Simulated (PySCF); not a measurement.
**C5H11Al: density, localisation and related maps**

Input file:

```
{"job": {"kind": "uv", "xc": "CAM-B3LYP", "basis": "def2-SVPD", "ip": true, "dynamic": true}, "charge": 0, "multiplicity": 1}
C      1.901777     0.803949     0.197266
C      1.640702    -0.362778     0.884948
C      1.569992    -1.674472     0.298283
Al     0.160268    -0.527149    -0.701450
C     -1.634385    -0.208705     0.040681
C     -2.217897     1.175409    -0.250951
H      2.454638     0.794802    -0.747748
H      1.766784     1.772373     0.682690
H      1.171519    -0.247816     1.872236
H      2.301384    -1.916947    -0.482927
H      1.326170    -2.505458     0.964304
H      0.573055    -0.365949    -2.226213
H     -2.309586    -0.989065    -0.357789
H     -1.606124    -0.389122     1.130746
H     -2.263413     1.381980    -1.333100
H     -3.242708     1.293408     0.140367
H     -1.608616     1.977483     0.197584
```

Launched as:

```sh
OMP_NUM_THREADS=1 python probes_run.py task.json out
```

Geometry: PBE0-D3(BJ)/def2-SVP.

Method: PySCF 2.14.0, CAM-B3LYP/def2-SVPD, SCF density, gas phase.

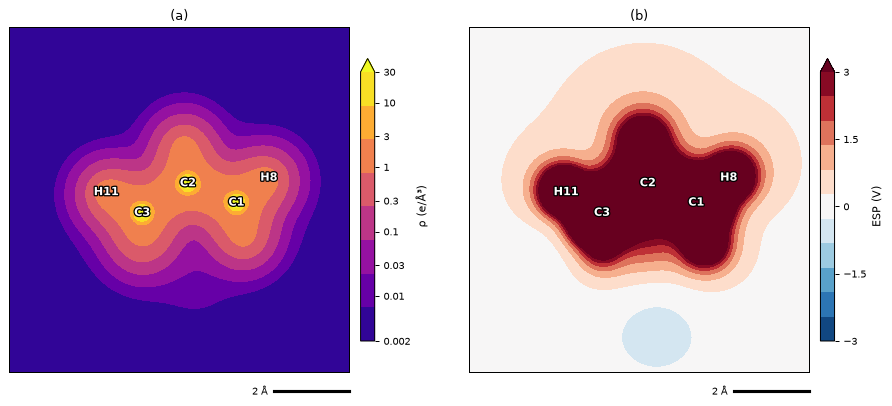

Figure 1. (a) total electron density; (b) electrostatic potential on the plane of atoms C2, C3 and H11.

> Describe what can be read from this map.

Atoms in the plane: C and H. C–C (1.38 Å): the density is about 2.1 e/Å³ at the midpoint. C–H (1.09 Å): ρ at the midpoint is about 1.9 e/Å³. C–C (1.44 Å): ρ is about 1.9 e/Å³ halfway. In this plane, outside the dense part of the molecule, the potential is most negative (−0.4 V) near H12, which lies off the plane.

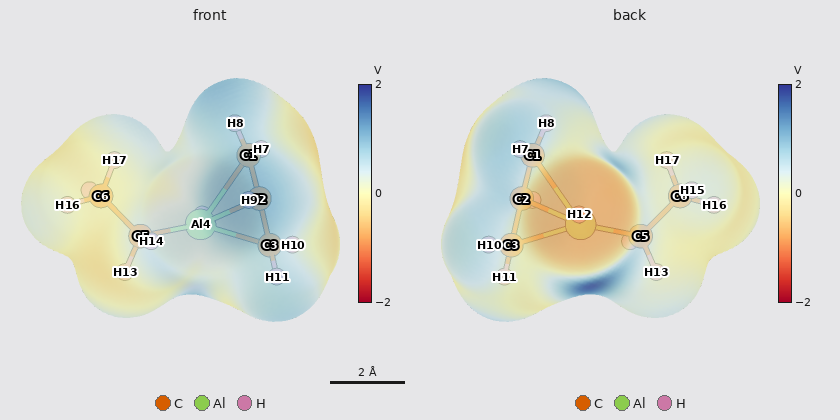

Figure 2. The molecular electrostatic potential painted on the density surface at 0.002 e/bohr³, seen from the front and from behind; the colour scale runs from red (negative) to blue (positive).

> Where is the surface potential most negative and most positive?

The most negative region (about −0.7 V) lies over H12, the most positive (about +1.6 V) over Al4.

The TDDFT CAM-B3LYP/def2-SVPD run behind this (17 atoms in its input) took 8.3 min of wall time on one thread of Intel Xeon at 2.5 GHz, with a peak memory of 1 GiB. The host was shared with other jobs, which can slow a run.
